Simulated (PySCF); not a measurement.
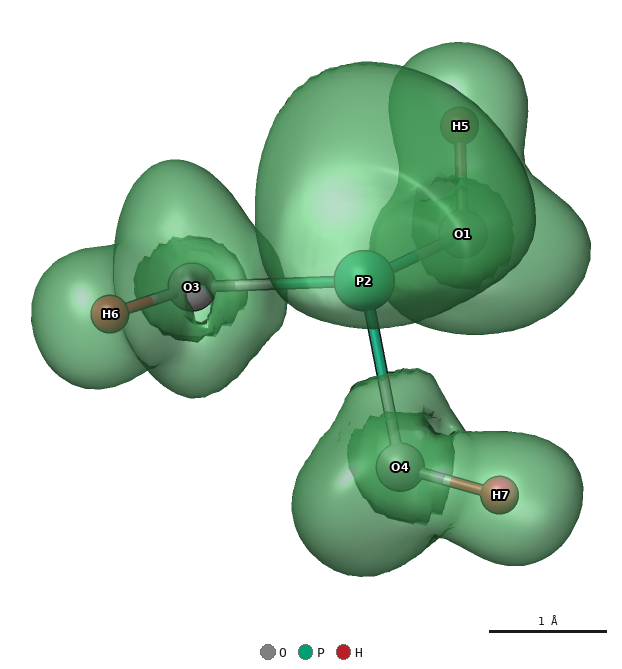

H$_{3}$O$_{3}$P (phosphorous acid). Isosurface of the electron localisation function at 0.75 (green), seen at a tilt. Only the valence region is drawn (cores and ρ < 0.01 e/Å³ removed).

Geometry: GFN2-xTB.

Level of theory: PBE0/def2-SVPD, SCF density, gas phase in PySCF.

```yaml
atoms:
  - { symbol: O, position_ang: [1.1108, -0.8206, -0.4107] }
  - { symbol: P, position_ang: [0.0914, 0.0128, 0.5535] }
  - { symbol: O, position_ang: [0.0806, 1.4096, -0.2904] }
  - { symbol: O, position_ang: [-1.3070, -0.6027, -0.0199] }
  - { symbol: H, position_ang: [2.0354, -0.6243, -0.2721] }
  - { symbol: H, position_ang: [-0.4755, 2.0919, 0.0809] }
  - { symbol: H, position_ang: [-1.5324, -1.4620, 0.3315] }
```

**Describe the localisation domains.**

The surface consists of one lobe on P, pointing away from the bonds (lone pairs) and three joined regions spread over several atoms (H, O), in which their bonds and any lone pairs are merged.

Values along some short contacts:
P–O (1.63 Å): the ELF peaks at about 0.85 between the atoms; a shared but strongly polarised pair. O–H (0.96 Å): the ELF climbs to about 1 towards the hydrogen, as it does in any bond to H; an ordinary covalent bond to hydrogen.

Run time: the TDDFT PBE0/def2-SVPD run behind this (7 atoms in its input) took 8.3 s on one thread of Arm Neoverse V1, with a peak memory of 0.47 GiB. The host was shared, so the time is rough.
